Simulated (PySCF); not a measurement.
# H3PO4: NMR shifts at several levels of theory, part 2 of 2

PySCF 2.14.0. Atoms count from 0. Earlier steps stand in the parts before.

### Step 10. NMR shieldings: B97-D/pcSseg-2

The job: settings as JSON, then the geometry in Å.

```
{"job": {"kind": "nmr", "xc": "B97-D", "basis": "pcSseg-2", "pop": false}, "charge": 0, "multiplicity": 1}
O     -1.128652     0.990227     0.631894
P     -0.108682     0.094166     0.052355
O     -0.630484    -0.990208    -1.007647
O      1.077580     0.801096    -0.764070
O      0.702003    -0.823622     1.089685
H     -1.357342    -0.633687    -1.533991
H      1.319366     1.643325    -0.358343
H      0.144341    -1.062457     1.840976
```

Method: GIAO B97-D/pcSseg-2 NMR shielding, non-relativistic, gas phase.

What it wrote:

```text
coarse grid: 7832 points
cycle   1  E = -643.7611475733  dE =  1.213e+00  |g| = 1.535e+00  |ddm| = 2.380e+00
cycle   2  E = -642.5533763240  dE =  1.208e+00  |g| = 2.884e+00  |ddm| = 2.685e+00
cycle   3  E = -644.1137037349  dE = -1.560e+00  |g| = 5.099e-01  |ddm| = 2.187e+00
cycle   4  E = -644.1594664020  dE = -4.576e-02  |g| = 1.710e-01  |ddm| = 3.663e-01
cycle   5  E = -644.1642050507  dE = -4.739e-03  |g| = 3.326e-02  |ddm| = 8.886e-02
cycle   6  E = -644.1644171194  dE = -2.121e-04  |g| = 9.620e-03  |ddm| = 2.841e-02
cycle   7  E = -644.1644358440  dE = -1.872e-05  |g| = 1.182e-03  |ddm| = 7.204e-03
cycle   8  E = -644.1644360194  dE = -1.754e-07  |g| = 4.695e-04  |ddm| = 7.493e-04
final grid: 72880 points
cycle   9  E = -644.1672974047  dE = -1.292e-04  |g| = 6.578e-03  |ddm| = 2.606e-02
cycle  10  E = -644.1672895988  dE =  7.806e-06  |g| = 8.689e-03  |ddm| = 6.580e-03
cycle  11  E = -644.1673016508  dE = -1.205e-05  |g| = 2.001e-03  |ddm| = 5.001e-03
cycle  12  E = -644.1673021887  dE = -5.379e-07  |g| = 1.745e-04  |ddm| = 9.049e-04
cycle  13  E = -644.1673021901  dE = -1.395e-09  |g| = 1.458e-04  |ddm| = 1.544e-04
cycle  14  E = -644.1673021937  dE = -3.599e-09  |g| = 2.525e-05  |ddm| = 7.361e-05
cycle  15  E = -644.1673021938  dE = -1.072e-10  |g| = 9.028e-06  |ddm| = 2.109e-05
converged SCF energy = -644.1673021938

GIAO shielding tensors (ppm)
atom      isotropic    diamagn.    paramagn.     s11        s22        s33       span
  0 O      167.579     396.323    -228.744    137.827    139.149    225.761     87.934
  1 P      294.573     961.307    -666.734    223.058    224.442    436.218    213.160
  2 O      216.970     387.075    -170.105    174.714    183.719    292.477    117.763
  3 O      216.205     387.068    -170.863    174.039    183.247    291.329    117.290
  4 O      216.374     387.251    -170.877    173.873    181.946    293.304    119.431
  5 H       28.429      30.787      -2.358     22.084     23.765     39.439     17.354
  6 H       28.448      30.841      -2.393     22.106     23.789     39.449     17.343
  7 H       28.411      30.836      -2.425     22.073     23.768     39.391     17.318
```

Wall time 19 s (1 thread, shared host).

Key values: δ O0 157.6, O2 108.7, P1 0.0, H5 2.97 ppm (means over like atoms).

### Step 11. Shielding tensors: BHandHLYP/pcSseg-2

Same as in step 10 but for these lines:

```diff
@@ -1,2 +1,2 @@
-{"job": {"kind": "nmr", "xc": "B97-D", "basis": "pcSseg-2", "pop": false}, "charge": 0, "multiplicity": 1}
+{"job": {"kind": "nmr", "xc": "BHandHLYP", "basis": "pcSseg-2", "pop": false}, "charge": 0, "multiplicity": 1}
 O     -1.128652     0.990227     0.631894
```

Level: GIAO BHandHLYP/pcSseg-2 NMR shielding, non-relativistic, gas phase.

What it wrote:

```text
coarse grid: 7832 points
cycle   1  E = -643.9700261137  dE =  1.109e+00  |g| = 1.178e+00  |ddm| = 2.308e+00
cycle   2  E = -643.8858980536  dE =  8.413e-02  |g| = 1.380e+00  |ddm| = 1.301e+00
cycle   3  E = -644.2019996735  dE = -3.161e-01  |g| = 1.513e-01  |ddm| = 7.769e-01
cycle   4  E = -644.2054935983  dE = -3.494e-03  |g| = 5.790e-02  |ddm| = 9.719e-02
cycle   5  E = -644.2060557376  dE = -5.621e-04  |g| = 6.030e-03  |ddm| = 2.854e-02
cycle   6  E = -644.2060626001  dE = -6.862e-06  |g| = 1.505e-03  |ddm| = 4.955e-03
final grid: 72880 points
cycle   7  E = -644.1981364782  dE = -2.308e-05  |g| = 1.857e-03  |ddm| = 9.204e-03
cycle   8  E = -644.1981366704  dE = -1.922e-07  |g| = 1.533e-03  |ddm| = 1.491e-03
cycle   9  E = -644.1981370198  dE = -3.493e-07  |g| = 4.757e-04  |ddm| = 8.452e-04
cycle  10  E = -644.1981370578  dE = -3.802e-08  |g| = 1.598e-04  |ddm| = 3.002e-04
cycle  11  E = -644.1981370621  dE = -4.307e-09  |g| = 4.197e-05  |ddm| = 9.707e-05
cycle  12  E = -644.1981370624  dE = -3.130e-10  |g| = 5.112e-06  |ddm| = 2.268e-05
converged SCF energy = -644.1981370624

GIAO shielding tensors (ppm)
atom      isotropic    diamagn.    paramagn.     s11        s22        s33       span
  0 O      183.889     395.388    -211.499    156.307    157.469    237.891     81.584
  1 P      303.590     958.126    -654.536    234.031    235.255    441.484    207.453
  2 O      228.093     386.704    -158.612    185.189    197.700    301.390    116.201
  3 O      227.387     386.675    -159.288    184.527    197.278    300.356    115.829
  4 O      227.618     386.874    -159.256    184.515    196.132    302.208    117.693
  5 H       28.153      30.341      -2.188     21.314     23.128     40.016     18.702
  6 H       28.174      30.395      -2.220     21.340     23.156     40.027     18.687
  7 H       28.136      30.383      -2.247     21.300     23.136     39.972     18.672
```

Wall time 14 s (1 thread, shared host).

Key values: δ O0 142.7, O2 98.9, P1 0.0, H5 3.29 ppm (means over like atoms).

### Step 12. Shielding tensors: LC-wPBE/pcSseg-2

Same as in step 11 but for these lines:

```diff
@@ -1,2 +1,2 @@
-{"job": {"kind": "nmr", "xc": "BHandHLYP", "basis": "pcSseg-2", "pop": false}, "charge": 0, "multiplicity": 1}
+{"job": {"kind": "nmr", "xc": "LC-wPBE", "basis": "pcSseg-2", "pop": false}, "charge": 0, "multiplicity": 1}
 O     -1.128652     0.990227     0.631894
```

With the program's defaults for keys left out, this is: GIAO LC-wPBE/pcSseg-2 NMR shielding, non-relativistic, gas phase.

What it wrote:

```text
coarse grid: 7832 points
cycle   1  E = -643.8215827608  dE =  1.118e+00  |g| = 1.271e+00  |ddm| = 2.289e+00
cycle   2  E = -643.7987997470  dE =  2.278e-02  |g| = 1.385e+00  |ddm| = 1.240e+00
cycle   3  E = -644.0948429334  dE = -2.960e-01  |g| = 1.330e-01  |ddm| = 6.695e-01
cycle   4  E = -644.0972327631  dE = -2.390e-03  |g| = 6.186e-02  |ddm| = 7.984e-02
cycle   5  E = -644.0978579435  dE = -6.252e-04  |g| = 8.063e-03  |ddm| = 3.189e-02
cycle   6  E = -644.0978730466  dE = -1.510e-05  |g| = 1.418e-03  |ddm| = 8.598e-03
cycle   7  E = -644.0978737480  dE = -7.015e-07  |g| = 4.323e-04  |ddm| = 2.243e-03
final grid: 72880 points
cycle   8  E = -644.0823971881  dE = -9.285e-05  |g| = 5.011e-03  |ddm| = 1.932e-02
cycle   9  E = -644.0823987148  dE = -1.527e-06  |g| = 2.266e-03  |ddm| = 2.248e-03
cycle  10  E = -644.0823990403  dE = -3.255e-07  |g| = 6.481e-04  |ddm| = 1.007e-03
cycle  11  E = -644.0823991030  dE = -6.261e-08  |g| = 2.975e-04  |ddm| = 4.025e-04
cycle  12  E = -644.0823991177  dE = -1.480e-08  |g| = 6.965e-05  |ddm| = 1.397e-04
cycle  13  E = -644.0823991186  dE = -9.012e-10  |g| = 2.129e-05  |ddm| = 5.083e-05
converged SCF energy = -644.0823991186

GIAO shielding tensors (ppm)
atom      isotropic    diamagn.    paramagn.     s11        s22        s33       span
  0 O      181.654     395.583    -213.929    155.996    157.149    231.818     75.821
  1 P      291.913     960.241    -668.328    220.474    221.783    433.481    213.007
  2 O      227.503     386.448    -158.945    181.974    198.848    301.688    119.714
  3 O      226.811     386.412    -159.601    181.386    198.405    300.641    119.256
  4 O      227.036     386.615    -159.579    181.324    197.288    302.496    121.172
  5 H       28.072      30.445      -2.373     21.380     23.138     39.698     18.318
  6 H       28.093      30.496      -2.403     21.404     23.165     39.709     18.305
  7 H       28.057      30.491      -2.434     21.368     23.147     39.655     18.287
```

Wall time 23 s (1 thread, shared host).

In short: δ O0 151.0, O2 105.5, P1 0.0, H5 3.24 ppm (means over like atoms).

### Step 13. Side by side: NMR shifts

Isotropic shieldings (ppm), means over like atoms, with basis size and wall time:

| run | H5 | O0 | O2 | P1 | functions | time |
| --- | --- | --- | --- | --- | --- | --- |
| OPBE/pcSseg-1 | 28.43 | 160.7 | 223.2 | 323.9 | 107 | 6.6 s |
| B97-D/pcSseg-1 | 28.63 | 161.1 | 222.0 | 307.8 | 107 | 6.3 s |
| BHandHLYP/pcSseg-1 | 28.30 | 176.8 | 233.3 | 317.2 | 107 | 4 s |
| LC-wPBE/pcSseg-1 | 28.25 | 176.3 | 233.7 | 308.0 | 107 | 7.2 s |
| LDA/pcSseg-2 | 27.63 | 149.8 | 206.7 | 259.1 | 229 | 16 s |
| BLYP/pcSseg-2 | 28.48 | 159.2 | 209.4 | 271.3 | 229 | 19 s |
| BP86/pcSseg-2 | 28.30 | 158.7 | 210.9 | 280.3 | 229 | 19 s |
| OPBE/pcSseg-2 | 28.22 | 166.0 | 218.5 | 312.4 | 229 | 19 s |
| B97-D/pcSseg-2 | 28.43 | 167.6 | 216.5 | 294.6 | 229 | 19 s |
| BHandHLYP/pcSseg-2 | 28.15 | 183.9 | 227.7 | 303.6 | 229 | 14 s |
| LC-wPBE/pcSseg-2 | 28.07 | 181.7 | 227.1 | 291.9 | 229 | 23 s |

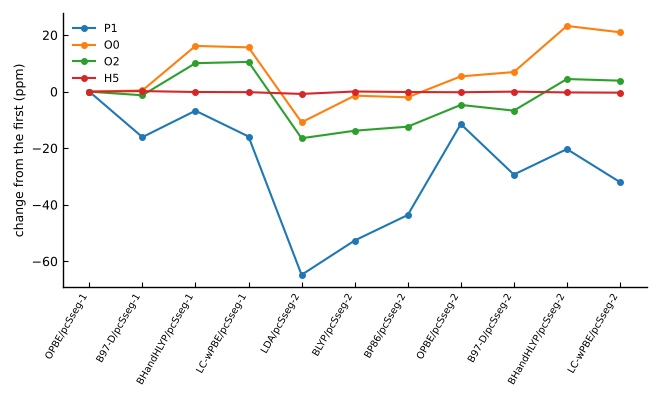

How the tabulated atoms move from run to run.

### Step 14. Results

The summary covers parts 1 to 2.

```
                                                               quantity               value
 ¹H shifts against TMS (OPBE/pcSseg-1, means over atoms taken as alike)            2.80 ppm
¹⁷O shifts against H2O (OPBE/pcSseg-1, means over atoms taken as alike)    171.4, 108.8 ppm
                                        shieldings of P (OPBE/pcSseg-1)        P1 323.9 ppm
                                           range of the shielding of P1  259.1 to 323.9 ppm
```

In words: Single values in the summary come from the first run of each kind that ended normally (OPBE/pcSseg-1), which need not be the best level. At OPBE/pcSseg-1: Shielding is most anisotropic at P1 (span 213 ppm, paramagnetic term -643 ppm). Across the 11 runs the shielding of P1 moves most, between 259.1 (LDA/pcSseg-2) and 323.9 ppm (OPBE/pcSseg-1).
